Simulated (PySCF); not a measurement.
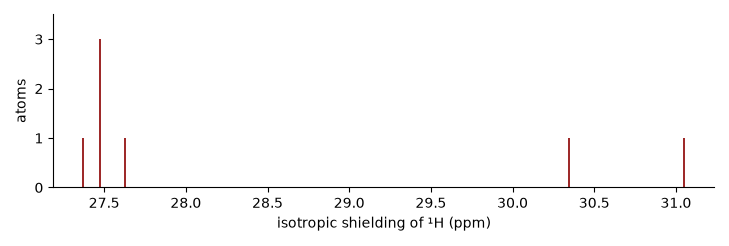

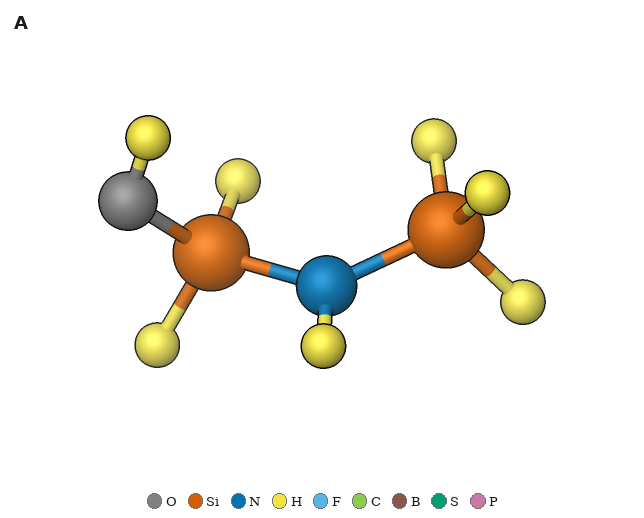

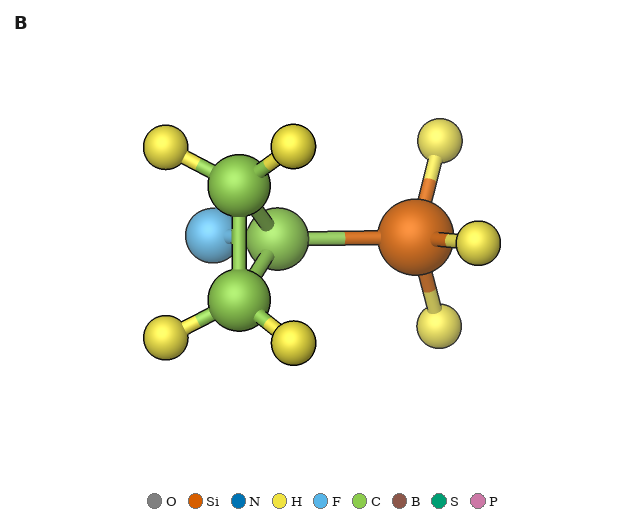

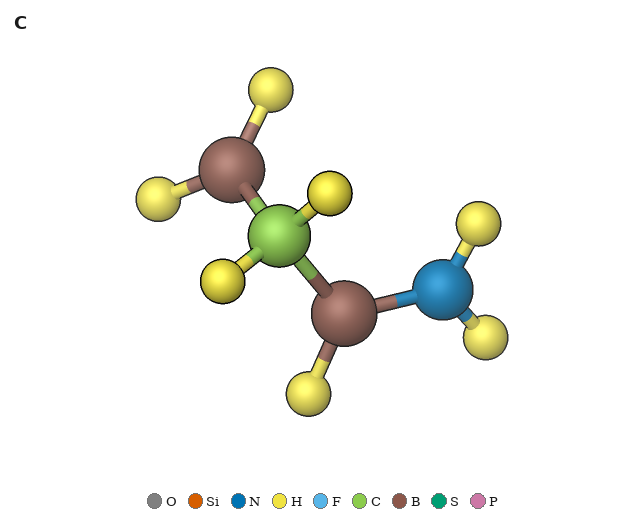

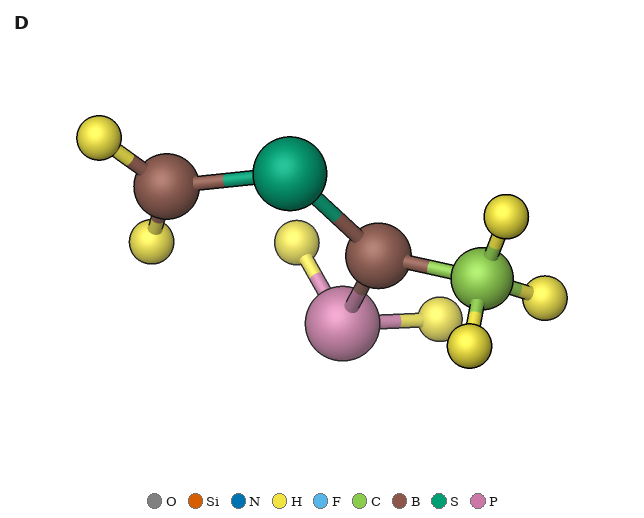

The sticks are computed shieldings of one of the molecules, for one fixed geometry (PBE0-D3(BJ)/def2-SVP) without averaging over rotations. Low shielding means a high chemical shift. Method: GIAO WP04/pcSseg-2 NMR shielding, non-relativistic, gas phase (PySCF 2.14.0).

Which molecule gives this pattern?

A, `O[SiH2]N[SiH3]`. Its 7 H atoms give lines at 27.37, 27.47 (3 atoms), 27.63, 30.34, 31.05 ppm.

Time and hardware: 4 timed runs behind this (WP04/pcSseg-2 NMR shielding; inputs of 11 to 12 atoms) needed 20 to 37 s of wall time each, on one thread of various Arm Neoverse and Intel Xeon processors. The hosts were shared, so the times are rough.
